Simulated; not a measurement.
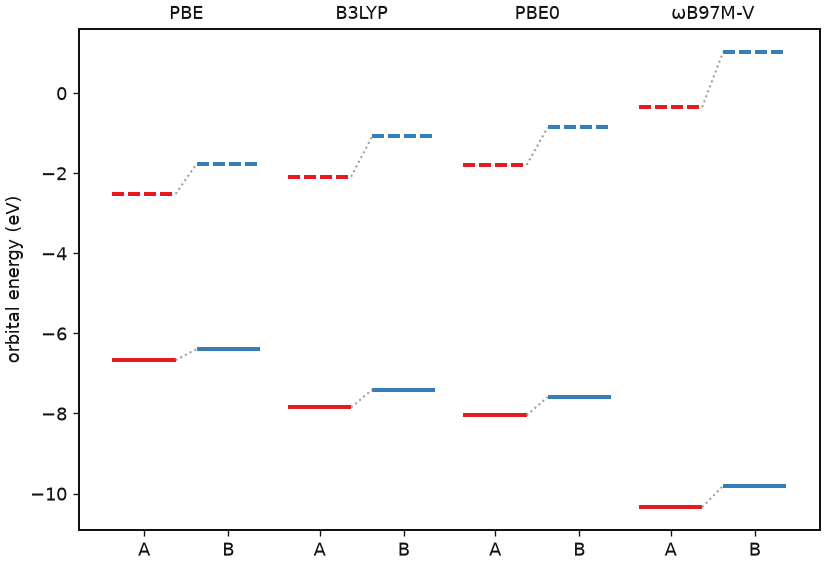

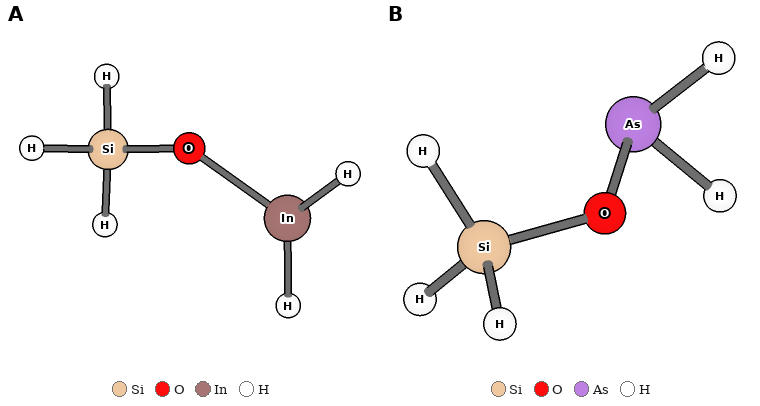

One change: A, InSiH₅O (SMILES [SiH3][O][InH2]), becomes B, SiAsH₅O (SMILES [SiH3]O[AsH2]). InH₂ on O is replaced by AsH₂. HOMO (solid) and LUMO (dashed) computed in def2-TZVPP at PBE0-D4/def2-TZVP geometries, both minima by their frequencies, gas phase. Empty levels above zero depend strongly on the basis.

What does the change do to HOMO and LUMO?

PBE: the HOMO rises by 0.28 eV, the LUMO rises by 0.75 eV, and the separation goes from 4.15 to 4.63 eV. B3LYP: the HOMO rises by 0.44 eV, the LUMO rises by 1.01 eV, and the separation goes from 5.76 to 6.33 eV. PBE0: the HOMO rises by 0.46 eV, the LUMO rises by 0.94 eV, and the separation goes from 6.26 to 6.73 eV. ωB97M-V: the HOMO rises by 0.54 eV, the LUMO rises by 1.38 eV, and the separation goes from 9.99 to 10.84 eV.

Do the functionals agree on the effect?

They agree on the direction for both levels; the HOMO shift lies between 0.28 and 0.54 eV and the LUMO shift between 0.75 and 1.38 eV, while the separations themselves differ by up to 6.2 eV between functionals.

Caveats: core potentials past krypton; spin-orbit coupling is left out, and with In it can shift these values.
